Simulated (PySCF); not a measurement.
**Excited-state calculation, with input and output: C10H10Cl4N2Si**

C10H10Cl4N2Si (trans-Si(py)2Cl4), computed with TDDFT wB97X-D/def2-SVPD, vertical, gas phase, core orbitals frozen in the response (PySCF 2.14.0).

The geometry comes from this level: PBE0-D3(BJ)/def2-SVP. It belongs to a series of runs on one base structure; here: trans, py.

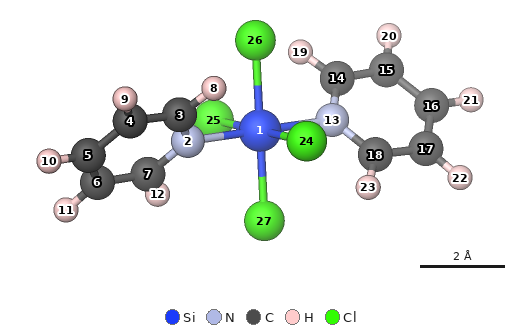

**Figure 1.** The structure as given in the input (ball-and-stick view, seen at a tilt; atoms are numbered from 1 in the order of the input). Bond lengths as drawn: Cl–Si 2.19 Å, C–C 1.39 Å, C–H 1.09 Å, C–N 1.34 Å and N–Si 2.01 Å.

Input
```
{"job": {"kind": "uv", "xc": "wB97X-D", "basis": "def2-SVPD", "ip": false, "nstates": 10}, "charge": 0, "multiplicity": 1}
Si    -0.004851    -0.001746     0.000621
N     -0.012141    -0.002875     2.006036
C      0.843163     0.776017     2.680790
C      0.866910     0.801345     4.067428
C     -0.022982    -0.004526     4.771827
C     -0.907259    -0.809470     4.059473
C     -0.872847    -0.782492     2.673132
H      1.514174     1.383392     2.072477
H      1.579645     1.449547     4.578828
H     -0.027352    -0.005143     5.864427
H     -1.623821    -1.458507     4.564492
H     -1.538958    -1.389091     2.058803
N      0.001668    -0.000759    -2.004743
C     -0.770354     0.862691    -2.677171
C     -0.791894     0.892827    -4.063711
C      0.010500     0.001603    -4.770254
C      0.808280    -0.890885    -4.060166
C      0.777992    -0.863009    -2.673700
H     -1.375649     1.533895    -2.067136
H     -1.435056     1.611408    -4.573369
H      0.013952     0.002545    -5.862853
H      1.454548    -1.608760    -4.566924
H      1.379261    -1.535521    -2.061113
Cl     2.178794    -0.102068     0.005874
Cl    -2.188436     0.098024    -0.009391
Cl     0.094909     2.182563     0.005301
Cl    -0.104769    -2.186585     0.001440
```

The first line tells a small driver script what to run in PySCF; the rest is the geometry in Å.

Run on 2 CPU threads, shared host.

Launched with:
```bash
OMP_NUM_THREADS=2 python <driver script> task.json out
```

What the program printed
```
coarse grid: 27304 points
cycle   1  E = -2625.4567099237  dE =  3.247e+00  |g| = 6.524e-01  |ddm| = 2.340e+01
cycle   2  E = -2625.4978881857  dE = -4.118e-02  |g| = 6.292e-01  |ddm| = 5.353e+00
cycle   3  E = -2625.5912757630  dE = -9.339e-02  |g| = 1.537e-01  |ddm| = 3.234e+00
cycle   4  E = -2625.5966548451  dE = -5.379e-03  |g| = 5.218e-02  |ddm| = 9.267e-01
cycle   5  E = -2625.5973070047  dE = -6.522e-04  |g| = 1.253e-02  |ddm| = 2.094e-01
cycle   6  E = -2625.5973494334  dE = -4.243e-05  |g| = 2.756e-03  |ddm| = 7.227e-02
cycle   7  E = -2625.5973527878  dE = -3.354e-06  |g| = 8.324e-04  |ddm| = 2.263e-02
final grid: 246696 points
cycle   8  E = -2625.9191024370  dE = -3.481e-04  |g| = 1.037e-02  |ddm| = 6.648e-01
cycle   9  E = -2625.9191051681  dE = -2.731e-06  |g| = 1.060e-02  |ddm| = 9.342e-02
cycle  10  E = -2625.9191295531  dE = -2.438e-05  |g| = 2.282e-03  |ddm| = 5.153e-02
cycle  11  E = -2625.9191307555  dE = -1.202e-06  |g| = 7.513e-04  |ddm| = 1.529e-02
cycle  12  E = -2625.9191309194  dE = -1.640e-07  |g| = 1.224e-04  |ddm| = 4.381e-03
cycle  13  E = -2625.9191309254  dE = -5.970e-09  |g| = 5.623e-05  |ddm| = 8.651e-04
cycle  14  E = -2625.9191309266  dE = -1.191e-09  |g| = 1.532e-05  |ddm| = 2.945e-04
cycle  15  E = -2625.9191309267  dE = -1.437e-10  |g| = 5.693e-06  |ddm| = 1.721e-04
```

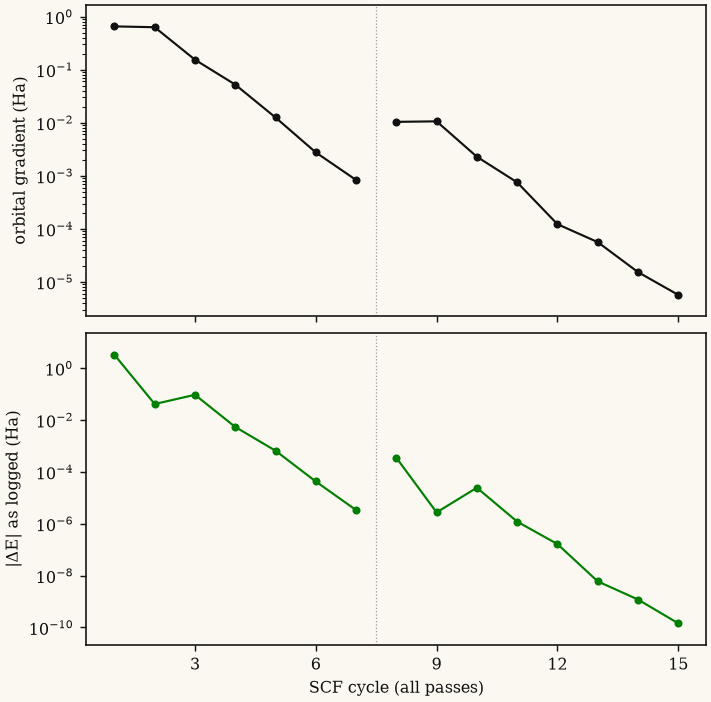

**Figure 2.** Convergence of the self-consistent field: orbital gradient and size of the energy change against the SCF cycle. The dotted line marks the change from a coarse to the final integration grid. The first 7 cycles use a coarse grid, the final grid takes over at cycle 8, and the field converges after 15 cycles in all.

```
converged SCF energy = -2625.9191309267

Static polarisability (au): isotropic 205.060, principal 174.956 175.301 264.921

Singlet excitations
state   eV       nm        f      main configurations
  1   5.1176    242.3   0.00271   H->L 0.97
  2   5.1182    242.2   0.00273   H->L+1 0.97
  3   5.2600    235.7   0.03419   H-1->L+1 0.27, H-1->L 0.25, H-7->L+1 0.23
  4   5.2603    235.7   0.03471   H-1->L 0.27, H-1->L+1 0.25, H-7->L 0.23
  5   5.8799    210.9   0.00007   H->L+2 0.38, H-2->L 0.17, H-3->L+1 0.16
  6   5.8851    210.7   0.00000   H->L+4 0.34, H-2->L+1 0.27, H-3->L 0.26
  7   5.9334    209.0   0.00000   H-2->L 0.41, H-3->L+1 0.36, H->L+3 0.08
  8   5.9392    208.8   0.00000   H-3->L 0.28, H-2->L+1 0.27, H-3->L+1 0.23
  9   5.9793    207.4   0.01521   H-5->L 0.27, H-4->L+1 0.26, H-1->L+2 0.11
 10   5.9935    206.9   0.00000   H->L+4 0.45, H-3->L 0.20, H-2->L+1 0.20

Triplet excitations (Tamm-Dancoff, eV): 4.1907 4.1909 4.3647 4.3712
```

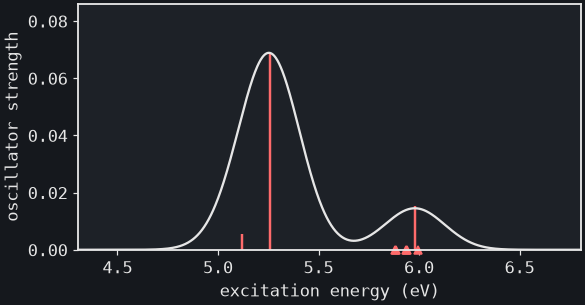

**Figure 3.** Computed excitations as sticks (degenerate states added up, dark ones marked on the axis), with a Gaussian envelope of 0.35 eV full width at half maximum, scaled to the tallest. Of the 10 states the lowest lies at 5.12 eV (f = 0.003); the strongest line is at 5.26 eV, or 236 nm (f = 0.069, summed over 2 states that lie within 0.004 eV).

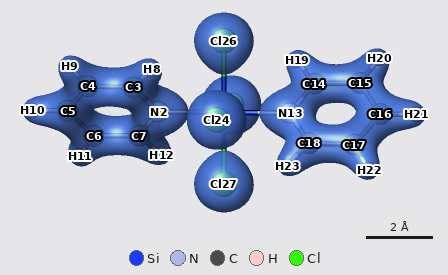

**Figure 4.** Isosurface of the electron density at 0.8 e/Å³ (blue), seen face on. At this value the surface falls into seven separate pieces. It is pinched off along the Si–N (2.01 Å) and Si–Cl (2.19 Å) contacts. On the grid the lowest density along these lines, outside the cores, is 2.2 e/Å³ (C–N, 1.34 Å), 2.1 e/Å³ (C–C, 1.39 Å), 0.5 e/Å³ (Si–N, 2.01 Å) and 0.53 e/Å³ (Si–Cl, 2.19 Å).

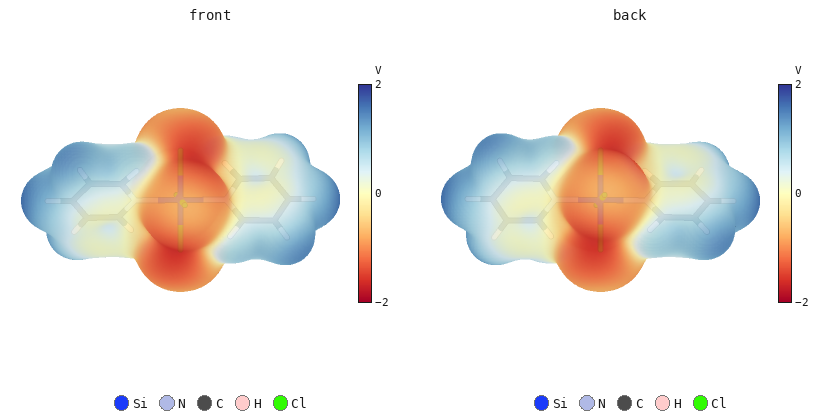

**Figure 5.** The electrostatic potential painted on the density surface at 0.002 e/bohr³, seen face on and from behind; red is negative and blue positive.

Summary

| quantity | value |
| --- | --- |
| outcome | converged |
| total energy | −2625.919131 hartree |
| HOMO | −8.84 eV |
| LUMO | −0.28 eV |
| dipole moment | 0.01 D |
| mean polarisability | 205.06 a.u. |
| lowest singlet excitation | 5.12 eV |
| wall time | 3.7 min (CPU time 8 min) |
| peak memory | 4.2 GiB |

Hardware used: 2 threads of Intel Xeon 6975P-C. The machine was shared with other jobs.
